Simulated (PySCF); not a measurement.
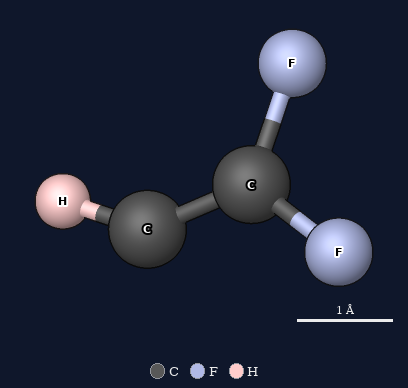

**Figure 1.** The starting structure (ball-and-stick view, seen at an oblique angle). Bond lengths as drawn: C–C 1.27 Å, C–F 1.32 to 1.36 Å and C–H 1.07 Å.

# Geometry relaxation, with input and output: C₂HF₂ (charge +1) (part 1 of 2)

C₂HF₂, charge +1, computed with PBE/6-31G*, RKS (PySCF 2.14.0).

The atoms were displaced at random from an optimised geometry. The geometry is that of the parent species in another charge or spin state.

## Input (input.py)
```python
from pyscf import gto, dft, symm
from pyscf.hessian import thermo
from pyscf.geomopt.geometric_solver import kernel as optimise

system = gto.M(
    atom='''
C     -0.069614     1.705699    -0.025113
C      0.330109    -0.656867     0.198884
F      1.985970    -1.668135     1.765775
F     -1.018927    -2.488919    -0.993078
H     -1.186442     3.027260    -1.057500
''',
    verbose=3,
    charge=1,
    max_memory=1860,
    spin=0,
    basis='6-31g*',
    unit='bohr',
)

mf = dft.RKS(system)
mf.xc = 'pbe'
mf.conv_tol = 1e-10
mf.grids.level = 4
mf = mf.newton()
converged, mol_eq = optimise(mf, maxsteps=80)
print('converged:', converged)
print(mol_eq.tostring())

mf.reset(mol_eq)
system = mol_eq
mf.kernel()
e_tot = mf.e_tot
print('E(%s) = %.9f' % ('PBE', e_tot))
hess = mf.Hessian().kernel()
modes = thermo.harmonic_analysis(system, hess)
thermo.dump_normal_mode(system, modes)
symm.geom.TOLERANCE = 1e-3  # for the symmetry number
th = thermo.thermo(mf, modes['freq_au'], 298.15, 101325)
thermo.dump_thermo(system, th)
```

Hardware: 1 thread of Arm Neoverse V1, 24 GiB of memory available, shared host.

Command:
```bash
OMP_NUM_THREADS=1 python input.py
```

## The program's output
```
#|     Arguments passed to driver run_optimizer():      |#
customengine              <pyscf.geomopt.geometric_solver.PySCFEngine object>
maxiter                   80
----------------------------------------------------------
Custom engine selected.
Bonds will be generated from interatomic distances less than 1.20 times sum of covalent radii
15 internal coordinates being used (instead of 15 Cartesians)
Internal coordinate system (atoms numbered from 1):
Distance 1-2
Distance 1-5
Distance 2-3
Distance 2-4
Angle 2-1-5
Angle 1-2-4
Angle 3-2-4
Out-of-Plane 2-1-3-4
Dihedral 5-1-2-3
Dihedral 5-1-2-4
Translation-X 1-5
Translation-Y 1-5
Translation-Z 1-5
Rotation-A 1-5
Rotation-B 1-5
Rotation-C 1-5
<class 'geometric.internal.Distance'> : 4
<class 'geometric.internal.Angle'> : 3
<class 'geometric.internal.OutOfPlane'> : 1
<class 'geometric.internal.Dihedral'> : 2
<class 'geometric.internal.TranslationX'> : 1
<class 'geometric.internal.TranslationY'> : 1
<class 'geometric.internal.TranslationZ'> : 1
<class 'geometric.internal.RotationA'> : 1
<class 'geometric.internal.RotationB'> : 1
<class 'geometric.internal.RotationC'> : 1
> ===== Optimization Info: ====
> Job type: Energy minimization
> Maximum number of optimization cycles: 80
> Initial / maximum trust radius (Angstrom): 0.100 / 0.300
> Convergence Criteria:
> Will converge when all 5 criteria are reached:
>  |Delta-E| < 1.00e-06
>  RMS-Grad  < 3.00e-04
>  Max-Grad  < 4.50e-04
>  RMS-Disp  < 1.20e-03
>  Max-Disp  < 1.80e-03
> === End Optimization Info ===

Geometry optimization cycle 1
Cartesian coordinates (Angstrom)
 Atom        New coordinates             dX        dY        dZ
   C  -0.036838   0.902617  -0.013289    0.000000  0.000000  0.000000
   C   0.174686  -0.347599   0.105245    0.000000  0.000000  0.000000
   F   1.050930  -0.882739   0.934408    0.000000  0.000000  0.000000
   F  -0.539193  -1.317079  -0.525514    0.000000  0.000000  0.000000
   H  -0.627838   1.601957  -0.559605    0.000000  0.000000  0.000000
converged SCF energy = -275.676418156579
--------------- SecondOrderRKS_Scanner gradients ---------------
         x                y                z
0 C     0.0436091349    -0.0198136519     0.0353729141
1 C    -0.0334927053     0.1245175651    -0.0350506625
2 F     0.0060909901    -0.0159022431     0.0109209261
3 F    -0.0128751262    -0.0477905845    -0.0102931954
4 H    -0.0033212137    -0.0410073723    -0.0009310601
----------------------------------------------
cycle 1: E = -275.676418157  dE = -275.676  norm(grad) = 0.161428
Step    0 : Gradient = 7.219e-02/1.336e-01 (rms/max) Energy = -275.6764181566
Hessian Eigenvalues: 2.30000e-02 3.16664e-02 5.00000e-02 ... 5.31122e-01 6.19980e-01 7.51203e-01

Geometry optimization cycle 2
Cartesian coordinates (Angstrom)
 Atom        New coordinates             dX        dY        dZ
   C  -0.132296   0.843693  -0.097792   -0.095457 -0.058924 -0.084503
   C   0.165143  -0.422356   0.133311   -0.009543 -0.074756  0.028066
   F   1.084618  -0.868264   0.945755    0.033688  0.014475  0.011347
   F  -0.514155  -1.345290  -0.513418    0.025038 -0.028211  0.012096
   H  -0.581950   1.749245  -0.527270    0.045888  0.147288  0.032335
converged SCF energy = -275.704012313738
--------------- SecondOrderRKS_Scanner gradients ---------------
         x                y                z
0 C     0.0202578011     0.0010485970     0.0176463565
1 C    -0.0202224841     0.0317025691    -0.0147764734
2 F     0.0099480861    -0.0117715679     0.0079747107
3 F    -0.0013012306    -0.0158822476    -0.0027799535
4 H    -0.0087160213    -0.0051138291    -0.0080658634
----------------------------------------------
cycle 2: E = -275.704012314  dE = -0.0275942  norm(grad) = 0.0555445
Step    1 : Displace = 1.040e-01/1.575e-01 (rms/max) Trust = 1.000e-01 (=) Grad = 2.484e-02/4.040e-02 (rms/max) E (change) = -275.7040123137 (-2.759e-02) Quality = 1.185
Hessian Eigenvalues: 2.31404e-02 3.24160e-02 5.00000e-02 ... 5.16517e-01 6.13285e-01 7.69524e-01

Geometry optimization cycle 3
Cartesian coordinates (Angstrom)
 Atom        New coordinates             dX        dY        dZ
   C  -0.180351   0.789373  -0.167292   -0.048055 -0.054320 -0.069500
   C   0.173213  -0.468558   0.093970    0.008070 -0.046202 -0.039341
   F   1.068955  -0.777412   0.961219   -0.015663  0.090853  0.015464
   F  -0.519742  -1.380074  -0.508657   -0.005588 -0.034784  0.004761
   H  -0.518007   1.795006  -0.438450    0.063942  0.045761  0.088820
converged SCF energy = -275.708230062559
--------------- SecondOrderRKS_Scanner gradients ---------------
         x                y                z
0 C     0.0003083758     0.0003644242     0.0021912853
1 C     0.0071965433    -0.0144315348    -0.0050607676
2 F    -0.0045248740     0.0048252701     0.0002473974
3 F    -0.0008568007     0.0090579114     0.0032028897
4 H    -0.0021193069     0.0001973805    -0.0005587525
----------------------------------------------
cycle 3: E = -275.708230063  dE = -0.00421775  norm(grad) = 0.0207942
Step    2 : Displace = 8.701e-02/1.159e-01 (rms/max) Trust = 1.414e-01 (+) Grad = 9.299e-03/1.690e-02 (rms/max) E (change) = -275.7082300626 (-4.218e-03) Quality = 0.858
Hessian Eigenvalues: 2.31428e-02 3.58040e-02 4.99997e-02 ... 5.38242e-01 6.20295e-01 7.69028e-01

Geometry optimization cycle 4
Cartesian coordinates (Angstrom)
 Atom        New coordinates             dX        dY        dZ
   C  -0.200483   0.788684  -0.170343   -0.020132 -0.000689 -0.003051
   C   0.127359  -0.465194   0.137280   -0.045854  0.003364  0.043309
   F   1.086803  -0.775598   0.933102    0.017848  0.001814 -0.028117
   F  -0.501007  -1.395410  -0.515411    0.018735 -0.015336 -0.006754
   H  -0.488320   1.805460  -0.444786    0.029687  0.010454 -0.006336
converged SCF energy = -275.708341925826
--------------- SecondOrderRKS_Scanner gradients ---------------
         x                y                z
0 C    -0.0010422688     0.0012913086    -0.0033849537
1 C    -0.0028609849    -0.0068075676     0.0115651834
2 F     0.0000200215     0.0019237571    -0.0052625049
3 F     0.0026045904     0.0045789229    -0.0025038548
4 H     0.0012760626    -0.0010156022    -0.0004310049
----------------------------------------------
cycle 4: E = -275.708341926  dE = -0.000111863  norm(grad) = 0.0164546
Step    3 : Displace = 3.764e-02/6.263e-02 (rms/max) Trust = 2.000e-01 (+) Grad = 7.359e-03/1.372e-02 (rms/max) E (change) = -275.7083419258 (-1.119e-04) Quality = 0.118
Hessian Eigenvalues: 2.31428e-02 4.99995e-02 4.99996e-02 ... 5.11681e-01 6.13948e-01 7.69142e-01

Geometry optimization cycle 5
Cartesian coordinates (Angstrom)
 Atom        New coordinates             dX        dY        dZ
   C  -0.194056   0.795592  -0.173593    0.006427  0.006908 -0.003250
   C   0.149410  -0.458606   0.111383    0.022051  0.006587 -0.025897
   F   1.074479  -0.786594   0.946118   -0.012325 -0.010996  0.013016
   F  -0.503572  -1.402326  -0.505253   -0.002565 -0.006916  0.010158
   H  -0.502101   1.810484  -0.438558   -0.013781  0.005024  0.006228
converged SCF energy = -275.708868516869
--------------- SecondOrderRKS_Scanner gradients ---------------
         x                y                z
0 C    -0.0011180015     0.0012285342    -0.0010772914
1 C     0.0019309322     0.0019036775     0.0021238887
2 F     0.0000738011    -0.0017125532    -0.0001080478
3 F    -0.0007270741    -0.0011134972    -0.0007788731
4 H    -0.0001522364    -0.0003209157    -0.0001571723
----------------------------------------------
cycle 5: E = -275.708868517  dE = -0.000526591  norm(grad) = 0.00461076
Step    4 : Displace = 2.061e-02/3.438e-02 (rms/max) Trust = 1.882e-02 (-) Grad = 2.062e-03/3.444e-03 (rms/max) E (change) = -275.7088685169 (-5.266e-04) Quality = 0.952
Hessian Eigenvalues: 2.31406e-02 4.99972e-02 4.99997e-02 ... 5.23696e-01 6.13775e-01 7.71178e-01

Geometry optimization cycle 6
Cartesian coordinates (Angstrom)
 Atom        New coordinates             dX        dY        dZ
   C  -0.192737   0.792232  -0.173745    0.001319 -0.003360 -0.000152
   C   0.143772  -0.465171   0.101909   -0.005638 -0.006565 -0.009474
   F   1.070029  -0.766335   0.945366   -0.004450  0.020259 -0.000752
   F  -0.505579  -1.414885  -0.506557   -0.002008 -0.012559 -0.001304
   H  -0.491739   1.813504  -0.427013    0.010362  0.003020  0.011545
converged SCF energy = -275.708940917496
--------------- SecondOrderRKS_Scanner gradients ---------------
         x                y                z
0 C     0.0003174291    -0.0000269522     0.0004222165
1 C     0.0036404253     0.0000055657     0.0023234586
2 F    -0.0012406536     0.0010378204    -0.0007461517
3 F    -0.0021765164    -0.0010460945    -0.0016290075
4 H    -0.0005377281     0.0000252329    -0.0003615692
----------------------------------------------
cycle 6: E = -275.708940917  dE = -7.24006e-05  norm(grad) = 0.00556864
Step    5 : Displace = 1.427e-02/2.107e-02 (rms/max) Trust = 2.661e-02 (+) Grad = 2.490e-03/4.319e-03 (rms/max) E (change) = -275.7089409175 (-7.240e-05) Quality = 1.072
Hessian Eigenvalues: 2.31406e-02 4.99646e-02 4.99996e-02 ... 5.33187e-01 6.69804e-01 8.05581e-01

Geometry optimization cycle 7
Cartesian coordinates (Angstrom)
 Atom        New coordinates             dX        dY        dZ
   C  -0.195821   0.790820  -0.177365   -0.003084 -0.001413 -0.003621
   C   0.136534  -0.467703   0.096574   -0.007239 -0.002532 -0.005335
   F   1.066538  -0.756585   0.942349   -0.003491  0.009750 -0.003017
   F  -0.501997  -1.425144  -0.504387    0.003583 -0.010259  0.002170
   H  -0.481793   1.818661  -0.417747    0.009946  0.005157  0.009266
converged SCF energy = -275.708991691678
--------------- SecondOrderRKS_Scanner gradients ---------------
         x                y                z
0 C     0.0001085914    -0.0006491187     0.0001645660
1 C     0.0025255024    -0.0003105581     0.0017123574
2 F    -0.0012378290     0.0009486046    -0.0008954159
3 F    -0.0011625225    -0.0000030249    -0.0008342975
4 H    -0.0002335444     0.0000152835    -0.0001375814
----------------------------------------------
cycle 7: E = -275.708991692  dE = -5.07742e-05  norm(grad) = 0.00390155
Step    6 : Displace = 1.058e-02/1.362e-02 (rms/max) Trust = 3.764e-02 (+) Grad = 1.745e-03/3.067e-03 (rms/max) E (change) = -275.7089916917 (-5.077e-05) Quality = 1.600
Hessian Eigenvalues: 2.31360e-02 4.33745e-02 4.99997e-02 ... 5.47553e-01 6.15680e-01 8.01429e-01

Geometry optimization cycle 8
Cartesian coordinates (Angstrom)
 Atom        New coordinates             dX        dY        dZ
   C  -0.199964   0.790599  -0.182165   -0.004143 -0.000221 -0.004799
   C   0.123325  -0.471599   0.086677   -0.013209 -0.003896 -0.009897
   F   1.060760  -0.741476   0.936966   -0.005778  0.015109 -0.005383
   F  -0.495667  -1.445237  -0.500825    0.006329 -0.020093  0.003562
   H  -0.465332   1.828535  -0.402712    0.016460  0.009874  0.015035
converged SCF energy = -275.709030746289
--------------- SecondOrderRKS_Scanner gradients ---------------
         x                y                z
0 C     0.0000778031    -0.0004768368     0.0000361900
1 C     0.0001618126     0.0003543124     0.0003252487
2 F    -0.0001014880     0.0000998426    -0.0001466423
3 F    -0.0001350618    -0.0001759557    -0.0001823010
4 H    -0.0000122783     0.0002086929    -0.0000259446
----------------------------------------------
cycle 8: E = -275.709030746  dE = -3.90546e-05  norm(grad) = 0.000812913
Step    7 : Displace = 1.821e-02/2.278e-02 (rms/max) Trust = 5.323e-02 (+) Grad = 3.635e-04/5.075e-04 (rms/max) E (change) = -275.7090307463 (-3.905e-05) Quality = -0.000
Failed inverse iteration - checking coordinate system
Internal coordinate system may have changed
-- Added: --
LinearAngleX 2-1-5
LinearAngleY 2-1-5
-- Deleted: --
Angle 2-1-5
Dihedral 5-1-2-3
Dihedral 5-1-2-4
Refreshing coordinate system and resetting rotations
Updating Hessian using 7 steps from history
Hessian Eigenvalues: 4.21417e-02 4.82951e-02 4.99981e-02 ... 5.31945e-01 6.06384e-01 7.82331e-01

Geometry optimization cycle 9
Cartesian coordinates (Angstrom)
 Atom        New coordinates             dX        dY        dZ
   C  -0.199780   0.790769  -0.182194    0.000184  0.000170 -0.000030
   C   0.123504  -0.471760   0.085998    0.000179 -0.000162 -0.000679
   F   1.060598  -0.741794   0.936967   -0.000161 -0.000318  0.000002
   F  -0.495414  -1.445357  -0.500793    0.000253 -0.000120  0.000032
   H  -0.465307   1.828439  -0.402424    0.000025 -0.000097  0.000289
converged SCF energy = -275.709031115436
--------------- SecondOrderRKS_Scanner gradients ---------------
         x                y                z
0 C    -0.0000056243    -0.0000911486    -0.0000011944
1 C     0.0000152757     0.0000540783    -0.0000093972
2 F    -0.0000225569     0.0000103742    -0.0000057641
3 F    -0.0000012034     0.0000211037     0.0000155308
4 H     0.0000049234     0.0000161193     0.0000072673
----------------------------------------------
cycle 9: E = -275.709031115  dE = -3.69146e-07  norm(grad) = 0.00011516
```

Cost: the PySCF run behind this (5 atoms in its input) took 2.5 min of wall time on one thread of Arm Neoverse V1. The machine was shared with other jobs.
